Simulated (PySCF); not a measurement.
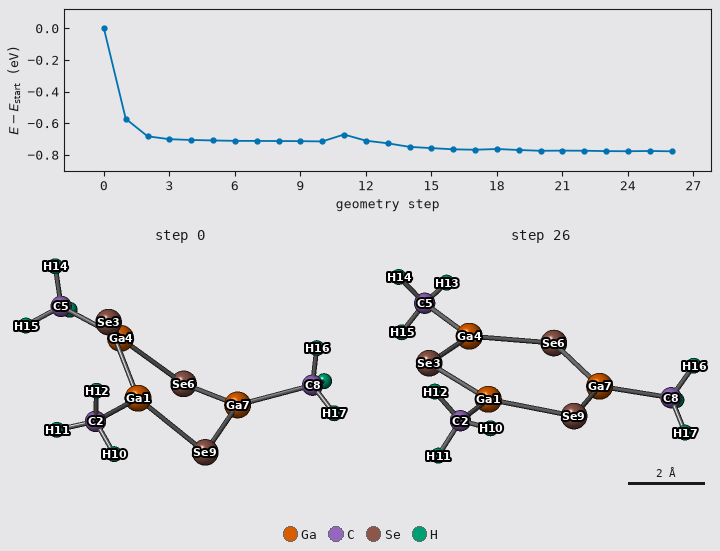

First and last geometry of a relaxation of C$_{3}$H$_{9}$Ga$_{3}$Se$_{3}$, with the history of the run. The picture is a ball-and-stick view, seen from a free direction.

The start comes from GFN2-xTB. Its atoms were then displaced at random by about 0.03 Å.

Level of theory: PySCF, PBE0-D3(BJ)/def2-SVP geometry optimisation, gas phase. 

Question: Read the history and describe the run.

Answer: It converged. A Se atom moves most after the best rigid fit: 1.55 Å. By element the largest moves are Se 1.55 Å, H 0.92 Å, Ga 0.54 Å, C 0.40 Å. Some distances before and after: C–Ga 2.142 → 1.963 Å, Ga–Se 2.448 → 2.328 Å, Ga–Se 2.428 → 2.330 Å, C–Ga 2.046 → 1.963 Å. Among the angles between lasting bonds that change: Ga–Se–Ga 99.1° → 110.1°, Se–Ga–Se 120.2° → 130.0°, Ga–Se–Ga 102.7° → 109.7°. The energy falls by 0.777 eV in 26 geometry steps. Cost: 16 min on 2 threads of AMD EPYC 9R45 96-Core Processor, on a shared host.

| step | E − E(0), eV |
| --- | --- |
| 0 | 0.0000 |
| 1 | -0.5714 |
| 2 | -0.6822 |
| 3 | -0.7005 |
| 4 | -0.7055 |
| 5 | -0.7084 |
| 6 | -0.7110 |
| 7 | -0.7115 |
| 8 | -0.7121 |
| 9 | -0.7129 |
| 10 | -0.7146 |
| 11 | -0.6710 |
| 12 | -0.7099 |
| 13 | -0.7265 |
| 14 | -0.7490 |
| 15 | -0.7569 |
| 16 | -0.7645 |
| 17 | -0.7672 |
| 18 | -0.7626 |
| 19 | -0.7687 |
| 20 | -0.7738 |
| 21 | -0.7728 |
| 22 | -0.7734 |
| 23 | -0.7759 |
| 24 | -0.7767 |
| 25 | -0.7750 |
| 26 | -0.7771 |
